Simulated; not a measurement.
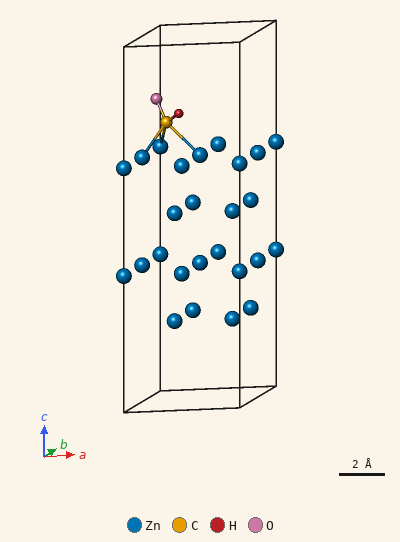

Figure 1. The structure as given in the input (ball-and-stick view of the cell of the calculation, with the vacuum cut short, seen slightly off an axis; bonded neighbours outside the cell are drawn too). An atom can appear more than once, as a periodic image.

**Zn₁₆HCO: geometry relaxation (part 1 of 2)**

The run: geometry relaxation of Zn₁₆HCO (slab, 19 atoms in the cell). Method and program: DFT PBE-D3(BJ), scalar-relativistic, plane waves, PAW, no spin polarisation.

The input holds or restrains some coordinates. It belongs to a series of runs on one base structure; here: start relaxed.

**What the program printed**
```
band count auto-derived: 125 (N_el = 203.0; filled up to band 102; 122 by the electrons, moments and atoms)
Engine: dft, x86_64-unknown-linux-gnu
Pseudopotentials: kind: paw
Pseudopotential: Zn, paw, valence charge 12, recommended cutoff 420 eV (normal), Zn.paw
Pseudopotential: C, paw, valence charge 4, recommended cutoff 420 eV (normal), C.paw
Pseudopotential: H, paw, valence charge 1, recommended cutoff 420 eV (normal), H.paw
Pseudopotential: O, paw, valence charge 6, recommended cutoff 420 eV (normal), O.paw
Functional definition: PBE
  parameter kappa = 0.804
  parameter beta = 0.06672455060314922
  exchange = pbe_x(kappa = kappa, mu = beta*pi^2/3)
  correlation = pbe_c(beta = beta)
Crystal: 19 atoms, lattice volume = 475.639 Å³
Basis set: ecut = 420 eV, 9251 PW (Γ), exchange–correlation on 72×72×270 points (8 copies of the dense FFT grid, shifted against one another)
Bands: 125, of which v1, the nominal top of the filled ones, is band 102 counted from 1 (101 counted from 0)
Symmetry: 1 space group operations
Space group: P1 (ITA 1), of the structure as read, at distance tolerance 7.8e-5 Å
k-points: 10 of 16 (time reversal used)
Non-local potential: Zn, projectors of the file, l = 0: 2, l = 1: 2, l = 2: 3, l = 3: 1
Non-local potential: C, projectors of the file, l = 0: 2, l = 1: 2, l = 2: 1
Non-local potential: H, projectors of the file, l = 0: 2, l = 1: 1
Non-local potential: O, projectors of the file, l = 0: 2, l = 1: 2, l = 2: 1
PAW form: soft (Blöchl's): semilocal exchange-correlation on the pseudo side does not see the compensation charge
PAW one-centre angular grid: Zn, 590 points (default); XC on 64 Gauss nodes
PAW one-centre angular grid: C, 110 points (default); XC on 64 Gauss nodes
PAW one-centre angular grid: H, 110 points (default); XC on 64 Gauss nodes
PAW one-centre angular grid: O, 110 points (default); XC on 64 Gauss nodes
Initial density: superposition of atomic densities (neutral atoms: chi_scale 0, normalization atom), corrected by the library's trained network
Initial wavefunctions: pseudopotential atomic-orbital guess
Functional: x = pbe(κ = 0.804, μ = 0.2195149727645171), c = pbe(β = 0.06672455060314922)
SCF iter   1: F=—  HF=-53939.602188 eV  |F-HF|=—  |Δ(HF+E_count)|=         —  Δρ=5.77e-3  dr2=2.58e0  ethr=1.77e-3  ⟨swp⟩=12.0  Hψ=7339  notcnv=0  defer=32
preconditioner: auto → LDOS  [metal: Δε(μ)=0.157 eV  Ē_g=10.732 eV  σ=0.150 eV  W_gap=0.26  n_scr=86 (ndim 8)  ℏωp=24.3 eV  f_vac=0.412  D(μ)=5.52/eV (n_scr^D=26)  β→1.0]
SCF iter   2: F=—  HF=-53939.480995 eV  |F-HF|=—  |Δ(HF+E_count)|=   1.21e-1  Δρ=3.49e-3  dr2=1.03e-1  ethr=1.27e-3  ⟨swp⟩=2.2  Hψ=1598  notcnv=0  defer=46
SCF iter   3: F=—  HF=-53939.475584 eV  |F-HF|=—  |Δ(HF+E_count)|=   5.41e-3  Δρ=2.91e-3  dr2=4.56e-2  ethr=5.08e-5  ⟨swp⟩=2.0  Hψ=2383  notcnv=0  defer=46
SCF iter   4: F=—  HF=-53939.463761 eV  |F-HF|=—  |Δ(HF+E_count)|=   1.18e-2  Δρ=5.77e-4  dr2=4.67e-3  ethr=2.25e-5  ⟨swp⟩=2.0  Hψ=2170  notcnv=0  defer=46
SCF iter   5: F=—  HF=-53939.463055 eV  |F-HF|=—  |Δ(HF+E_count)|=   7.05e-4  Δρ=1.27e-4  dr2=3.35e-4  ethr=2.30e-6  ⟨swp⟩=2.3  Hψ=2376  notcnv=0  defer=46
SCF iter   6: F=-53939.463047 eV  HF=-53939.463077 eV  |F-HF|=2.98e-5  |Δ(HF+E_count)|=   2.20e-5  Δρ=7.16e-5  dr2=3.88e-5  ethr=4.93e-8  ⟨swp⟩=3.9  Hψ=5890  notcnv=0
SCF 1 converged in 6 iterations: F = -53939.463047 eV  dr2 = 3.88e-5
  greatest PAW one-centre occupation: 0.984 electrons in one spin orbital (limit 2), on the Zn atom at site 15 (counted from 0), in its partial waves of l = 2
relax step   1: F+E_penalty+E_count = -53939.46304748 eV  Δ(F+E_penalty+E_count) = +0.000e0 eV  max|allowed force component| = 3.611e0 eV/Å  Δτ_max = 0.0000 Å  (6 SCF iters, dr2 threshold 1.00e-4 eV, accepted)
Initial density: handed on by an earlier stage of this run
Initial wavefunctions: those handed on with the density
iter 1 solved again at ethr=7.54e-5 eV; its pass at ethr=3.10e-3 eV (dr2=1.53e-1 eV) is discarded
SCF iter   1: F=—  HF=-53940.221395 eV  |F-HF|=—  |Δ(HF+E_count)|=         —  Δρ=6.61e-3  dr2=1.56e-1  ethr=7.54e-5  ⟨swp⟩=1.0  Hψ=6019  notcnv=0  defer=47
preconditioner: auto → LDOS  [metal: Δε(μ)=0.222 eV  Ē_g=10.682 eV  σ=0.150 eV  W_gap=0.35  n_scr=86 (ndim 8)  ℏωp=24.3 eV  f_vac=0.413  D(μ)=5.27/eV (n_scr^D=26)  β→1.0]
SCF iter   2: F=—  HF=-53940.201251 eV  |F-HF|=—  |Δ(HF+E_count)|=   2.01e-2  Δρ=3.02e-3  dr2=3.72e-2  ethr=7.54e-5  ⟨swp⟩=3.0  Hψ=2669  notcnv=0  defer=47
SCF iter   3: F=—  HF=-53940.193810 eV  |F-HF|=—  |Δ(HF+E_count)|=   7.44e-3  Δρ=1.81e-3  dr2=9.83e-3  ethr=1.83e-5  ⟨swp⟩=2.0  Hψ=2326  notcnv=0  defer=48
SCF iter   4: F=—  HF=-53940.189560 eV  |F-HF|=—  |Δ(HF+E_count)|=   4.25e-3  Δρ=2.96e-4  dr2=3.72e-4  ethr=4.84e-6  ⟨swp⟩=2.0  Hψ=2195  notcnv=0  defer=48
SCF iter   5: F=-53940.189567 eV  HF=-53940.189566 eV  |F-HF|=1.57e-6  |Δ(HF+E_count)|=   5.28e-6  Δρ=8.59e-5  dr2=4.06e-5  ethr=4.93e-8  ⟨swp⟩=3.8  Hψ=6027  notcnv=0
SCF 2 converged in 5 iterations: F = -53940.189567 eV  dr2 = 4.06e-5
  greatest PAW one-centre occupation: 0.984 electrons in one spin orbital (limit 2), on the Zn atom at site 12 (counted from 0), in its partial waves of l = 2
relax step   2: F+E_penalty+E_count = -53940.18956711 eV  Δ(F+E_penalty+E_count) = -7.265e-1 eV  max|allowed force component| = 2.607e0 eV/Å  Δτ_max = 0.1901 Å  (5 SCF iters, dr2 threshold 1.00e-4 eV, accepted)
SCF iter   1: F=—  HF=-53940.626674 eV  |F-HF|=—  |Δ(HF+E_count)|=         —  Δρ=9.27e-3  dr2=3.53e-1  ethr=1.03e-3  ⟨swp⟩=4.5  Hψ=4555  notcnv=0  defer=48
preconditioner: auto → LDOS  [metal: Δε(μ)=0.220 eV  Ē_g=10.705 eV  σ=0.150 eV  W_gap=0.35  n_scr=86 (ndim 8)  ℏωp=24.3 eV  f_vac=0.415  D(μ)=5.00/eV (n_scr^D=14)  β→1.0]
SCF iter   2: F=—  HF=-53940.595066 eV  |F-HF|=—  |Δ(HF+E_count)|=   3.16e-2  Δρ=3.90e-3  dr2=6.88e-2  ethr=1.74e-4  ⟨swp⟩=2.0  Hψ=2640  notcnv=0  defer=50
SCF iter   3: F=—  HF=-53940.582713 eV  |F-HF|=—  |Δ(HF+E_count)|=   1.24e-2  Δρ=2.27e-3  dr2=1.55e-2  ethr=3.39e-5  ⟨swp⟩=2.3  Hψ=2360  notcnv=0  defer=50
SCF iter   4: F=—  HF=-53940.576274 eV  |F-HF|=—  |Δ(HF+E_count)|=   6.44e-3  Δρ=5.05e-4  dr2=1.10e-3  ethr=7.64e-6  ⟨swp⟩=2.0  Hψ=2221  notcnv=0  defer=49
SCF iter   5: F=—  HF=-53940.576069 eV  |F-HF|=—  |Δ(HF+E_count)|=   2.05e-4  Δρ=1.16e-4  dr2=5.89e-5  ethr=5.40e-7  ⟨swp⟩=2.0  Hψ=2240  notcnv=0  defer=49
SCF iter   6: F=-53940.576101 eV  HF=-53940.576105 eV  |F-HF|=4.30e-6  |Δ(HF+E_count)|=   3.64e-5  Δρ=4.79e-5  dr2=8.07e-6  ethr=2.90e-8  ⟨swp⟩=4.9  Hψ=5013  notcnv=0
[...]
relax step   3: F+E_penalty+E_count = -53940.57610073 eV  Δ(F+E_penalty+E_count) = -3.865e-1 eV  max|allowed force component| = 2.085e0 eV/Å  Δτ_max = 0.1947 Å  (6 SCF iters, dr2 threshold 1.00e-4 eV, accepted)
preconditioner: auto → LDOS  [metal: Δε(μ)=0.125 eV  Ē_g=10.768 eV  σ=0.150 eV  W_gap=0.20  n_scr=86 (ndim 8)  ℏωp=24.3 eV  f_vac=0.420  D(μ)=5.16/eV (n_scr^D=14)  β→1.0]
relax step   4: F+E_penalty+E_count = -53940.74809803 eV  Δ(F+E_penalty+E_count) = -1.720e-1 eV  max|allowed force component| = 4.850e-1 eV/Å  Δτ_max = 0.2000 Å  (6 SCF iters, dr2 threshold 1.00e-4 eV, accepted)
preconditioner: auto → LDOS  [metal: Δε(μ)=0.088 eV  Ē_g=10.754 eV  σ=0.150 eV  W_gap=0.15  n_scr=86 (ndim 8)  ℏωp=24.3 eV  f_vac=0.421  D(μ)=5.56/eV (n_scr^D=26)  β→1.0]
relax step   5: F+E_penalty+E_count = -53940.90558286 eV  Δ(F+E_penalty+E_count) = -1.575e-1 eV  max|allowed force component| = 3.525e-1 eV/Å  Δτ_max = 0.1999 Å  (7 SCF iters, dr2 threshold 1.47e-5 eV, accepted)
preconditioner: auto → LDOS  [metal: Δε(μ)=0.043 eV  Ē_g=10.748 eV  σ=0.150 eV  W_gap=0.07  n_scr=86 (ndim 8)  ℏωp=24.3 eV  f_vac=0.421  D(μ)=6.04/eV (n_scr^D=38)  β→1.0]
  greatest PAW one-centre occupation: 0.983 electrons in one spin orbital (limit 2), on the Zn atom at site 12 (counted from 0), in its partial waves of l = 2
relax step   6: F+E_penalty+E_count = -53940.99403908 eV  Δ(F+E_penalty+E_count) = -8.846e-2 eV  max|allowed force component| = 2.948e-1 eV/Å  Δτ_max = 0.1949 Å  (8 SCF iters, dr2 threshold 7.77e-6 eV, accepted)
preconditioner: auto → LDOS  [metal: Δε(μ)=0.075 eV  Ē_g=10.740 eV  σ=0.150 eV  W_gap=0.12  n_scr=86 (ndim 8)  ℏωp=24.3 eV  f_vac=0.420  D(μ)=5.76/eV (n_scr^D=26)  β→1.0]
  greatest PAW one-centre occupation: 0.983 electrons in one spin orbital (limit 2), on the Zn atom at site 14 (counted from 0), in its partial waves of l = 2
relax step   7: F+E_penalty+E_count = -53940.98822458 eV  Δ(F+E_penalty+E_count) = +5.815e-3 eV  max|allowed force component| = 1.768e0 eV/Å  Δτ_max = 0.1952 Å  (6 SCF iters, dr2 threshold 4.59e-5 eV, rejected (line search))
preconditioner: auto → LDOS  [metal: Δε(μ)=0.025 eV  Ē_g=10.777 eV  σ=0.150 eV  W_gap=0.04  n_scr=86 (ndim 8)  ℏωp=24.3 eV  f_vac=0.420  D(μ)=5.88/eV (n_scr^D=26)  β→1.0]
relax step   8: F+E_penalty+E_count = -53941.04442827 eV  Δ(F+E_penalty+E_count) = -5.039e-2 eV  max|allowed force component| = 2.881e-1 eV/Å  Δτ_max = 0.0951 Å  (9 SCF iters, accepted)
preconditioner: auto → LDOS  [metal: Δε(μ)=0.034 eV  Ē_g=10.771 eV  σ=0.150 eV  W_gap=0.06  n_scr=86 (ndim 8)  ℏωp=24.3 eV  f_vac=0.420  D(μ)=5.98/eV (n_scr^D=26)  β→1.0]
relax step   9: F+E_penalty+E_count = -53941.07479787 eV  Δ(F+E_penalty+E_count) = -3.037e-2 eV  max|allowed force component| = 2.693e-1 eV/Å  Δτ_max = 0.0975 Å  (6 SCF iters, dr2 threshold 5.81e-5 eV, accepted)
preconditioner: auto → LDOS  [metal: Δε(μ)=0.027 eV  Ē_g=10.753 eV  σ=0.150 eV  W_gap=0.04  n_scr=86 (ndim 8)  ℏωp=24.3 eV  f_vac=0.419  D(μ)=6.08/eV (n_scr^D=38)  β→1.0]
relax step  10: F+E_penalty+E_count = -53941.10302062 eV  Δ(F+E_penalty+E_count) = -2.822e-2 eV  max|allowed force component| = 1.876e-1 eV/Å  Δτ_max = 0.1500 Å  (6 SCF iters, dr2 threshold 6.33e-5 eV, accepted)
preconditioner: auto → LDOS  [metal: Δε(μ)=0.050 eV  Ē_g=10.729 eV  σ=0.150 eV  W_gap=0.08  n_scr=86 (ndim 8)  ℏωp=24.3 eV  f_vac=0.417  D(μ)=6.17/eV (n_scr^D=38)  β→1.0]
relax step  11: F+E_penalty+E_count = -53941.12992741 eV  Δ(F+E_penalty+E_count) = -2.691e-2 eV  max|allowed force component| = 9.968e-2 eV/Å  Δτ_max = 0.2000 Å  (7 SCF iters, dr2 threshold 1.71e-5 eV, accepted)
preconditioner: auto → LDOS  [metal: Δε(μ)=0.024 eV  Ē_g=10.725 eV  σ=0.150 eV  W_gap=0.04  n_scr=86 (ndim 8)  ℏωp=24.3 eV  f_vac=0.415  D(μ)=6.21/eV (n_scr^D=38)  β→1.0]
relax step  12: F+E_penalty+E_count = -53941.14763199 eV  Δ(F+E_penalty+E_count) = -1.770e-2 eV  max|allowed force component| = 9.109e-2 eV/Å  Δτ_max = 0.1919 Å  (9 SCF iters, accepted)
preconditioner: auto → LDOS  [metal: Δε(μ)=0.044 eV  Ē_g=10.728 eV  σ=0.150 eV  W_gap=0.07  n_scr=86 (ndim 8)  ℏωp=24.3 eV  f_vac=0.414  D(μ)=6.28/eV (n_scr^D=38)  β→1.0]
relax step  13: F+E_penalty+E_count = -53941.15503928 eV  Δ(F+E_penalty+E_count) = -7.407e-3 eV  max|allowed force component| = 3.443e-1 eV/Å  Δτ_max = 0.1947 Å  (11 SCF iters, accepted)
preconditioner: auto → LDOS  [metal: Δε(μ)=0.027 eV  Ē_g=10.690 eV  σ=0.150 eV  W_gap=0.04  n_scr=86 (ndim 8)  ℏωp=24.3 eV  f_vac=0.413  D(μ)=6.18/eV (n_scr^D=38)  β→1.0]
relax step  14: F+E_penalty+E_count = -53941.10188494 eV  Δ(F+E_penalty+E_count) = +5.315e-2 eV  max|allowed force component| = 1.245e0 eV/Å  Δτ_max = 0.1957 Å  (7 SCF iters, dr2 threshold 9.90e-5 eV, rejected (line search))
preconditioner: auto → LDOS  [metal: Δε(μ)=0.026 eV  Ē_g=10.711 eV  σ=0.150 eV  W_gap=0.04  n_scr=86 (ndim 8)  ℏωp=24.3 eV  f_vac=0.414  D(μ)=6.28/eV (n_scr^D=38)  β→1.0]
relax step  15: F+E_penalty+E_count = -53941.16512741 eV  Δ(F+E_penalty+E_count) = -1.009e-2 eV  max|allowed force component| = 1.862e-1 eV/Å  Δτ_max = 0.0978 Å  (9 SCF iters, accepted)
preconditioner: auto → LDOS  [metal: Δε(μ)=0.046 eV  Ē_g=10.703 eV  σ=0.150 eV  W_gap=0.08  n_scr=86 (ndim 8)  ℏωp=24.3 eV  f_vac=0.414  D(μ)=6.27/eV (n_scr^D=38)  β→1.0]
relax step  16: F+E_penalty+E_count = -53941.17106034 eV  Δ(F+E_penalty+E_count) = -5.933e-3 eV  max|allowed force component| = 1.216e-1 eV/Å  Δτ_max = 0.0996 Å  (6 SCF iters, dr2 threshold 1.01e-5 eV, accepted)
preconditioner: auto → LDOS  [metal: Δε(μ)=0.035 eV  Ē_g=10.701 eV  σ=0.150 eV  W_gap=0.06  n_scr=86 (ndim 8)  ℏωp=24.3 eV  f_vac=0.414  D(μ)=6.28/eV (n_scr^D=38)  β→1.0]
relax step  17: F+E_penalty+E_count = -53941.17569122 eV  Δ(F+E_penalty+E_count) = -4.631e-3 eV  max|allowed force component| = 1.287e-1 eV/Å  Δτ_max = 0.1463 Å  (9 SCF iters, accepted)
preconditioner: auto → LDOS  [metal: Δε(μ)=0.052 eV  Ē_g=10.716 eV  σ=0.150 eV  W_gap=0.09  n_scr=86 (ndim 8)  ℏωp=24.3 eV  f_vac=0.413  D(μ)=6.27/eV (n_scr^D=38)  β→1.0]
relax step  18: F+E_penalty+E_count = -53941.17966722 eV  Δ(F+E_penalty+E_count) = -3.976e-3 eV  max|allowed force component| = 1.713e-1 eV/Å  Δτ_max = 0.1950 Å  (7 SCF iters, dr2 threshold 7.06e-6 eV, accepted)
preconditioner: auto → LDOS  [metal: Δε(μ)=0.006 eV  Ē_g=10.701 eV  σ=0.150 eV  W_gap=0.01  n_scr=86 (ndim 8)  ℏωp=24.3 eV  f_vac=0.413  D(μ)=6.29/eV (n_scr^D=38)  β→1.0]
relax step  19: F+E_penalty+E_count = -53941.18229083 eV  Δ(F+E_penalty+E_count) = -2.624e-3 eV  max|allowed force component| = 1.712e-1 eV/Å  Δτ_max = 0.1161 Å  (6 SCF iters, dr2 threshold 2.94e-5 eV, accepted)
preconditioner: auto → LDOS  [metal: Δε(μ)=0.038 eV  Ē_g=10.696 eV  σ=0.150 eV  W_gap=0.06  n_scr=86 (ndim 8)  ℏωp=24.3 eV  f_vac=0.413  D(μ)=6.29/eV (n_scr^D=38)  β→1.0]
relax step  20: F+E_penalty+E_count = -53941.18452799 eV  Δ(F+E_penalty+E_count) = -2.237e-3 eV  max|allowed force component| = 3.984e-2 eV/Å  Δτ_max = 0.1012 Å  (6 SCF iters, dr2 threshold 2.92e-5 eV, accepted)
preconditioner: auto → LDOS  [metal: Δε(μ)=0.048 eV  Ē_g=10.693 eV  σ=0.150 eV  W_gap=0.08  n_scr=86 (ndim 8)  ℏωp=24.3 eV  f_vac=0.413  D(μ)=6.28/eV (n_scr^D=38)  β→1.0]
relax step  21: F+E_penalty+E_count = -53941.18453622 eV  Δ(F+E_penalty+E_count) = -8.228e-6 eV  max|allowed force component| = 4.009e-2 eV/Å  Δτ_max = 0.0000 Å  (5 SCF iters, accepted)
```

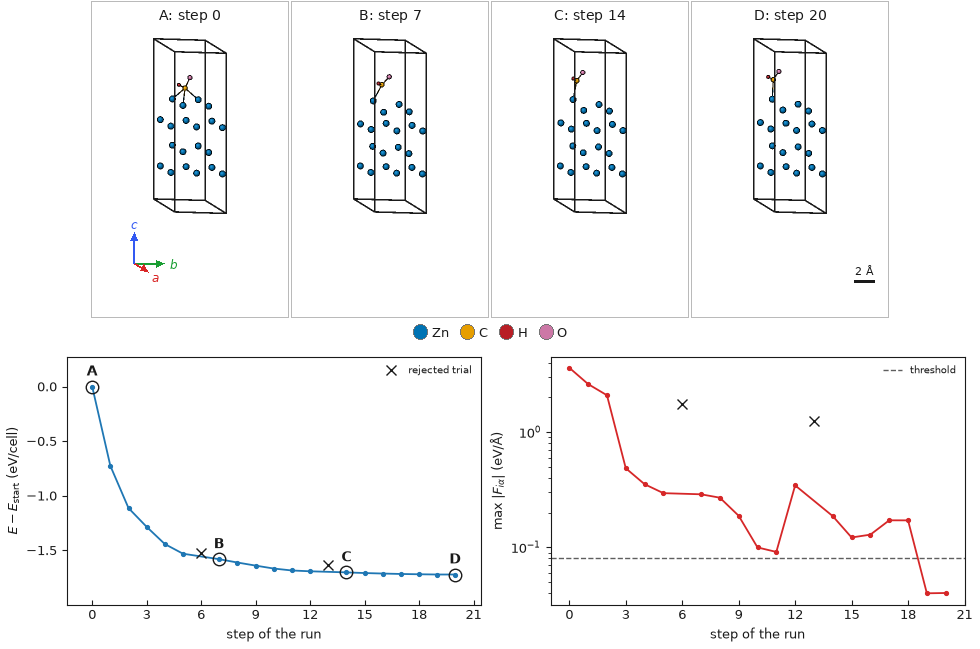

Figure 2. Frames of the restrained relaxation (ball-and-stick view of the cell of the calculation, with the vacuum cut short (origin shifted), seen slightly off an axis) above the curves, on which the letters mark them (the first geometry is step 0 here and step 1 in the log).

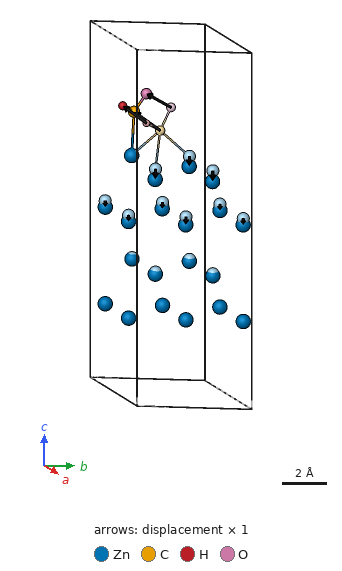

Figure 3. Start (faint) and end (solid) with the displacements as black arrows, at true length (ball-and-stick view of the cell of the calculation, with the vacuum cut short (origin shifted), seen slightly off an axis). O19 moves most: 1.67 Å. By element the largest moves are O 1.67 Å, C 1.63 Å, H 1.47 Å, Zn 0.52 Å. The cell stays as it was. Distances before and after: Zn13–C17 2.023 → 3.602 Å, Zn16–C17 2.132 → 3.672 Å, C17–H18 1.098 → 1.124 Å, Zn15–C17 2.082 → 2.092 Å. Near contacts open: Zn13–C17 (2.02 → 3.60 Å), Zn16–C17 (2.13 → 3.67 Å). Among the angles that change: H18–C17–O19 98.2° → 120.4°, Zn15–C17–H18 103.8° → 115.8°, Zn15–C17–O19 126.7° → 123.8°. After 20 geometry steps the energy has fallen by 1.721 eV per cell of the calculation. Largest force component: 3.6 eV/Å at the start, 0.04 eV/Å at the end. The line search rejected the trial steps at points 6, 13 (counted from 0) and went back. (Atoms are counted from 1 in the order of the input.)

```
Free energy (F): -53941.184536 eV
Harris-Foulkes:  -53941.184536 eV  (|F-HF|=4.31e-9)
Internal energy: -53940.745986 eV  (E = F + TS)
E sigma→0 (E₀):  -53940.965261 eV
Entropy (-TS):   -0.438551 eV (-23.082 meV/atom)
Fermi energy:    3.827202 eV
[...]
--- Per-component energies (eV) ---
  E_band       = -644.332741
  E_kinetic    = 2370.423416
  E_local      = -139823.880865  (includes V_loc(G=0)·N_el)
  E_nonlocal   = 9841.614590
  E_hartree    = 67136.001468
  E_xc         = -2331.801806
  E_vxc        = -1003.440989  (∫ρ·V_xc dr)
  E_paw        = -29448.867320  (= ΣΔE_a)
  E_vpaw       = -6301.038250  (= ΣTr[D̂ρ^β])
  E_aug_tail   = -0.004833  (compensation charges beyond the density's cutoff)
  E_ewald      = 38321.309661
  E_disp       = -5.540298  (pairwise vdW)
  E_smearing   = -0.438551  (= −TS)
  E_closure    = -0.000000  (closes the sum)
  Σ components = -53941.184536   (vs F -53941.184536, Δ=0.00e0)
--- Forces (eV/Å), atoms counted from 1 ---
  atom   1  Zn     0.00718104     0.00137571     0.01456668
  atom   2  Zn    -0.01336952     0.01520692     0.00728653
  atom   3  Zn     0.00921752    -0.01697750     0.00499634
  atom   4  Zn    -0.01547392    -0.00401793    -0.00606639
  atom   5  Zn     0.00036996     0.00118794     0.00059953
  atom   6  Zn     0.00086304     0.00045989    -0.00096451
  atom   7  Zn     0.00031799    -0.00014013    -0.00100009
  atom   8  Zn     0.00111493    -0.00070318     0.00125511
  atom   9  Zn     0.00129624    -0.00154490    -0.00555216
  atom  10  Zn    -0.00101898    -0.00107260     0.00099996
  atom  11  Zn     0.00014155    -0.00107421     0.00070060
  atom  12  Zn     0.00184158     0.00137039    -0.00051372
  atom  13  Zn     0.00328512     0.00140715    -0.00135187
  atom  14  Zn     0.00151409     0.00149256     0.00080969
  atom  15  Zn     0.01676193    -0.00040803    -0.02690807
  atom  16  Zn     0.00119749     0.00237275     0.00268158
  atom  17  C     -0.04008957     0.03418249     0.03417570
  atom  18  H      0.01750139    -0.03364923    -0.01416174
  atom  19  O      0.00732363     0.00055102    -0.01160754
  max |Σ_I F_I| component: 5.44e-5 eV/Å
```

The PBE-D3(BJ) relaxation behind this (19 atoms in its input) needed 2.9 min of wall time on 4 threads of Intel Xeon Platinum 8488C (Sapphire Rapids), with a peak memory of 1.6 GiB. The command was `dft run input.yaml --threads 4 --pin off --max-ram 10240MiB --backend cpu --events-out ev --progress --plain --runs-dir out`. The host was shared with other jobs. The program was a development build.
